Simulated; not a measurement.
## Single-point calculation of Al4N4F (part 3 of 3)

Continued. System: Al4N4F (slab, 9 atoms in the cell). Method: DFT LDA, scalar-relativistic, plane waves, PAW, PAW set soft_1, spin-polarised; cutoff 420 eV, 9×9×1 k-mesh, Gaussian smearing of 0.05 eV, collinear spins. The structure derives from an entry of the Crystallography Open Database.

Geometry of the input (Å; fractional positions):
```
3.0887  0.0000  0.0000
-1.5443  2.6749  0.0000
0.0000  0.0000  24.9417
N  0.3333  0.6667  0.1604
Al 0.6667  0.3333  0.1838
N  0.6667  0.3333  0.2595
Al 0.3333  0.6667  0.2829
N  0.3333  0.6667  0.3607
Al 0.6667  0.3333  0.3799
N  0.6667  0.3333  0.4585
Al 0.3333  0.6667  0.4788
F  0.5556  0.4444  0.5117
```

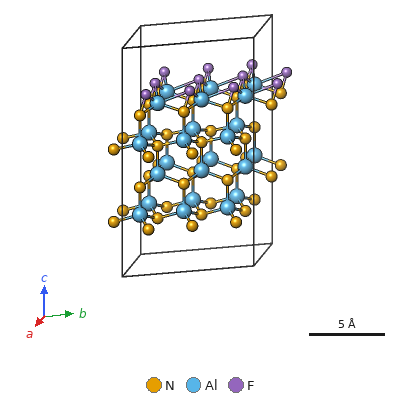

Figure 1. The structure (ball-and-stick view of the 2 × 3 repeat of the cell, with the vacuum cut short, seen slightly off an axis; bonded neighbours outside the cell are drawn too). An atom can appear more than once, as a periodic image.

## Output, continued
```
WARN: The output density's exchange-correlation potential varies sharply where the density is thin. Do not read a vacuum level from v_tot or v_xc, or from such a field of the output density. On a cell that repeats whose density bears no net charge and no dipole along the vacuum's axis use v_es (v_loc + v_h of the components); under efield.dipole_correction with no amplitude use v_es + v_field, which holds any external_charges[].barrier, or the levels of the report's work_function block, which leave it out; under a non-zero efield.amplitude the vacuum is tilted and has no level; on a cell that repeats and bears such a dipole with no correction it is tilted too, and efield.dipole_correction with no amplitude gives each side of its ramp a level where efield: is served; in a cell that repeats whose density bears a net charge (total_charge, or a fill off its count) it is curved and has none; of a slab under crystal.periodic whose density bears no net charge use v_es, which has a level on each side, short of where the two are joined; of another it falls or rises all the way out and has none; of a slab beside external_charges read slab_vacuum_level instead, which it has where they leave it neutral. The grid or the basis barely resolves most such structure, and the values can differ between equally converged runs; as a rule a tighter scf.convergence.dr2_threshold does not remove it. Where the density itself ripples (under the LDA too) a higher basis.ecutwfc lessens it. The files hold the spikes' plane waves up to the density's cutoff. Files: v_tot_of_output_density and the like, and their columns of v_z.tsv (output.write_potential); v_xc_of_output_density and the like, and their columns of v_comp_z.tsv (output.write_potential_components). Measured: with its Gaussian average of σ = 0.25 Å subtracted twice, the exchange-correlation potential is over 0.1 eV at 105 of the grid points where the equally averaged density (valence and model cores) is under 1e-3 e/Å³, and 0.338 eV at the most among them, at an averaged density of 3.3e-5 e/Å³. The input density's (outcome.potential() and, of a run that writes arrays, v_tot and v_xc) is over 0.1 eV, so measured, at 105 points of its own thin density, 0.338 eV at the most. See output.write_potential in the manual, Limitations
SCF converged after 38 iterations
an eigenvalue changed by more than its tolerance at an iteration that met the thresholds in force, so the SCF went on 5 times, its first undamped step at iteration 34: the last check found none over its tolerance
Magnetization: 0.2053 μB (19.6027 up, 19.3973 down)
Absolute magnetization: 0.9484 μB (∫|ρ↑−ρ↓|, with the PAW one-centre terms)
Spin contamination: 0.3454 ħ² per cell (⟨S²⟩ above its minimum at these occupations)
Per-site moments (μB) at R_I (Å): [(0.3532156261301051, 0.7739423901296465), (0.0025679059261690257, 0.7739423901296465), (0.021493365235229683, 0.7739423901296464), (0.0011519866591729192, 0.7739423901296464), (-0.008167622538894904, 0.7615374301051862), (-0.010347324412871103, 0.7615374301051862), (-0.10615278278364082, 0.5990885128881235), (-0.000563508803349892, 0.5957311638536719), (-0.0847726819331945, 0.5957311638536719)]
Free energy (F): -4342.291291 eV
Harris-Foulkes:  -4342.291291 eV  (|F-HF|=9.64e-11)
Internal energy: -4342.287392 eV  (E = F + TS)
E sigma→0 (E₀):  -4342.289341 eV
Entropy (-TS):   -0.003899 eV (-0.433 meV/atom)
Fermi energy:    0.728047 eV
Dipole field:    D = 0.158787 V/Å  (p = 0.180822 e·Å, saw-weighted, corrected)
Work function:   Φ+ = 3.6287 eV   Φ− = 7.5891 eV
Levels:          The Fermi level and band energies are counted from a zero that moves with the ramp; work functions are not
--- Per-component energies (eV) ---
  E_band       = -309.322700
  E_kinetic    = 836.253826
  E_local      = -23634.581824  (includes V_loc(G=0)·N_el)
  E_nonlocal   = 282.774191
  E_hartree    = 11456.462153
  E_xc         = -468.428852
  E_vxc        = -525.429145  (∫ρ·V_xc dr)
  E_paw        = -2452.859777  (= ΣΔE_a)
  E_vpaw       = -178.731106  (= ΣTr[D̂ρ^β])
  E_aug_tail   = 0.004033  (compensation charges beyond the density's cutoff)
  E_efield     = 0.014356  (sawtooth field / dipole correction)
  E_vefield    = -2.537737  (∫n·V_field dr)
  E_ewald      = 9637.418208
  E_core_change = 0.656294  (= ΣΔE_core)
  E_smearing   = -0.003899  (= −TS)
  E_closure    = 0.000000  (closes the sum)
  Σ components = -4342.291291   (vs F -4342.291291, Δ=0.00e0)
--- Forces (eV/Å), atoms counted from 1 ---
  atom   1  N      0.00279227    -0.00161212     2.24011148
  atom   2  Al    -0.00020582     0.00011883    -2.76726360
  atom   3  N     -0.01200950     0.00693369     1.64059269
  atom   4  Al    -0.00110133     0.00063586    -1.00153798
  atom   5  N      0.02648289    -0.01528990    -0.55317486
  atom   6  Al     0.08431248    -0.04867784     0.01302483
  atom   7  N      6.90690605    -3.98770407   -14.94831515
  atom   8  Al    -7.69011303     4.43988883    -8.33765352
  atom   9  F      0.68293352    -0.39429185    23.71425841
  max |Σ_I F_I| component: 4.23e-5 eV/Å
--- Band table (eV; the first three rows and the last of 50) ---
  k-point 0 ↑: bands = ["-29.4878", "-17.1547", "-16.0631", "-14.8888", "-12.7896", "-10.5428", "-10.2799", "-9.5849", "-6.2761", "-4.4263", "-3.2061", "-3.0476", "-2.5509", "-2.4790", "-1.4211", "-1.4206", "-0.6490", "-0.3333", "0.4116", "0.4116", "2.2898", "3.3536", "4.4327", "4.9186", "5.5143", "5.9715", "7.0528", "7.4945", "8.3612"]
  k-point 1 ↑: bands = ["-29.4569", "-17.0579", "-15.9352", "-14.7589", "-12.6681", "-10.6726", "-10.2568", "-9.7081", "-6.1496", "-4.4113", "-3.5395", "-3.2799", "-2.9485", "-2.6489", "-2.0660", "-1.5367", "-0.5116", "-0.2336", "-0.0590", "0.3137", "2.5570", "3.6773", "4.7120", "5.2179", "6.0106", "6.1261", "7.3877", "7.5661", "7.9146"]
  k-point 2 ↑: bands = ["-29.3780", "-16.8072", "-15.5709", "-14.4011", "-12.3397", "-11.0414", "-10.2780", "-9.8319", "-5.9108", "-4.8879", "-4.4187", "-3.8827", "-3.6164", "-2.9638", "-2.7469", "-1.8105", "-1.3842", "-0.2139", "0.0775", "0.2569", "3.0133", "4.4714", "4.9380", "5.5417", "6.2208", "6.5685", "7.2505", "7.4135", "7.8455"]
  k-point 24 ↓: bands = ["-29.3976", "-16.7918", "-14.6414", "-13.5394", "-11.8963", "-11.0616", "-10.1545", "-10.1148", "-7.2273", "-6.2897", "-5.6051", "-4.1608", "-3.9061", "-3.7231", "-3.2129", "-2.2190", "-2.1626", "0.0612", "0.2568", "0.7380", "2.5964", "3.9530", "4.5426", "4.8014", "6.0431", "7.4251", "7.6781", "8.1985", "8.5223"]
--- Löwdin populations: 9 sites ---
  site symbol       q [e]    m [muB]
     0      N      5.7614     0.5452
     1     Al      1.9487    -0.0261
     2      N      6.0000     0.0282
     3     Al      1.9584     0.0011
     4      N      6.0056    -0.0097
     5     Al      1.9495    -0.0379
     6      N      5.8138    -0.1957
     7     Al      1.8454     0.0058
     8      F      7.3561    -0.1000
  spilling = 0.009257 (of n_electrons = 39.000000)
```

## File populations.tsv
```
# site	symbol	l	j	q_up	q_dn
# orbitals = lowdin
# n_electrons = 39.000000
# spilling = 0.009257
0	N	0_2S	-	0.744001	0.720240
0	N	1_2P	-	2.409278	1.887834
1	Al	0_3S	-	0.283224	0.292680
1	Al	1_3P	-	0.678068	0.694728
2	N	0_2S	-	0.697068	0.697080
2	N	1_2P	-	2.317039	2.288862
3	Al	0_3S	-	0.278568	0.278705
3	Al	1_3P	-	0.701176	0.699937
4	N	0_2S	-	0.688764	0.689900
4	N	1_2P	-	2.309176	2.317730
5	Al	0_3S	-	0.272434	0.281947
5	Al	1_3P	-	0.683380	0.711786
6	N	0_2S	-	0.685822	0.708405
6	N	1_2P	-	2.123230	2.296354
7	Al	0_3S	-	0.279316	0.281970
7	Al	1_3P	-	0.646302	0.637839
8	F	0_2S	-	0.922653	0.940937
8	F	1_2P	-	2.705400	2.787141
```

## Summary

- outcome: converged
- electrons treated: 39
- free energy: −4342.2913 eV
- work function, top face: 3.63 eV
- work function, bottom face: 7.59 eV
- Fermi energy: 0.728 eV
- gap on the k-point mesh: none (metallic)
- net moment of the cell: 0.21 μB
- integrated absolute moment: 0.95 μB
- work function (upper face): 3.63 eV
- largest force (length of the vector): 23.727 eV/Å
- hardware: 1 thread of Arm Neoverse V2, 24 GiB of memory available, shared host
- wall time: 2.1 min
- peak memory: 0.51 GiB

## Notes

Notes on the run: the PAW datasets were made with another functional; the exchange-correlation potential is rough where the density is thin.
